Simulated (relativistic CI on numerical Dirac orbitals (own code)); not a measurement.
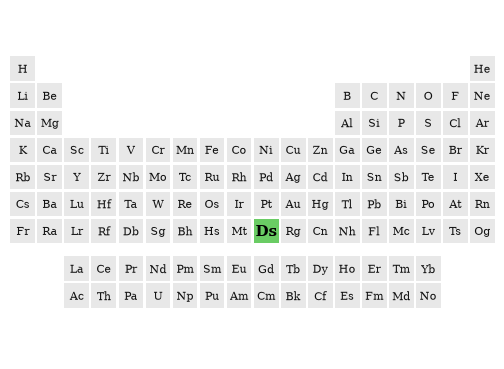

Fig. 1: The place of darmstadtium in the periodic table.

**Run report: Ds²⁺, relativistic CI calculation**

Ds²⁺. Level asked for: Dirac-Coulomb-Breit CI, KLI orbitals optimised for each configuration, model QED (radiative potential, 1s self-energy scaled to tabulated hydrogen-like ionisation energies), numerical settings as typed (relativistic CI on numerical Dirac orbitals, in-house).

Input file:
```
atom Ds  Z=110  charge=2  electrons=108
nucleus A=282  rms_radius_fm=6.0522
hamiltonian dirac-coulomb  breit=on  qed=on  c_scale=1
orbitals kli  potential=per-configuration
slater_scale 1
correlation none
mixing on
grid step=0.0125 r_max=3.24
scf mixing=0.4 start=green max_iterations=76 tolerance=2e-08 node_fill=0.05
configurations
  [Rn] 5f14 6d6 7s2
end
```

The run was one of a batch that the task file lists, launched with:
```bash
python <driver script> task.json out
```

The program writes its results to a structured record and prints no log; tables and figures of this report are taken from that record.

What the run reported:

```
quantity                      value
 outcome              not converged
hardware  1 CPU thread, shared host
```

Diagnosis:

One thing in this input was made wrong on purpose: box. The run did not meet its convergence test, so its last values are not results. Caveats: SCF of 1s2 2s2 2p6 3s2 3p6 3d10 4s2 4p6 4d10 4f14 5s2 5p6 5d10 5f14 6s2 6p6 6d6 7s2 stopped: an orbital could not be found.
